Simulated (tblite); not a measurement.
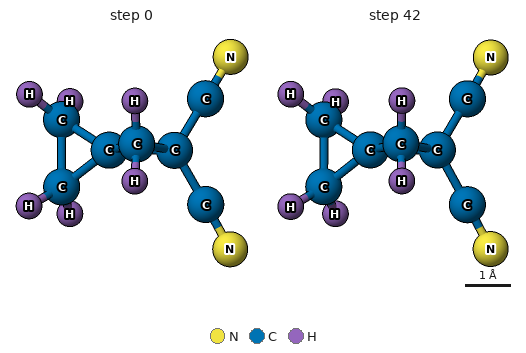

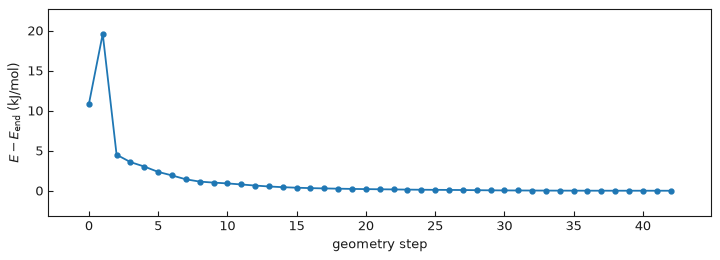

First and last geometry of a relaxation of C7H6N2, with the history of the run. A ball-and-stick model, seen face on.

Theory: GFN2-xTB geometry optimisation, gas phase (tblite 0.8.0). 

### Read the history and describe the run.

It converged. After 42 geometry steps the energy has fallen by 10.8 kJ/mol. The largest moves after the best rigid fit, 0.098 Å, are those of H atoms. Largest moves by element: H 0.098 Å, C 0.075 Å, N 0.073 Å. Near-neighbour distances that change, for instance: C–C 1.471 → 1.508 Å, C–C 1.456 → 1.477 Å, C–N 1.158 → 1.144 Å, C–C 1.440 → 1.426 Å. Bond angles that change, for instance: C–C–C 134.4° → 139.4°, C–C–C 134.6° → 139.4°, C–C–C 137.8° → 135.1°.

Run time: the GFN2-xTB geometry optimisation behind this (15 atoms in its input) took 0.42 s on one thread of Arm Neoverse N1, with a peak memory of 0.18 GiB. The host was shared with other jobs, which can slow a run.
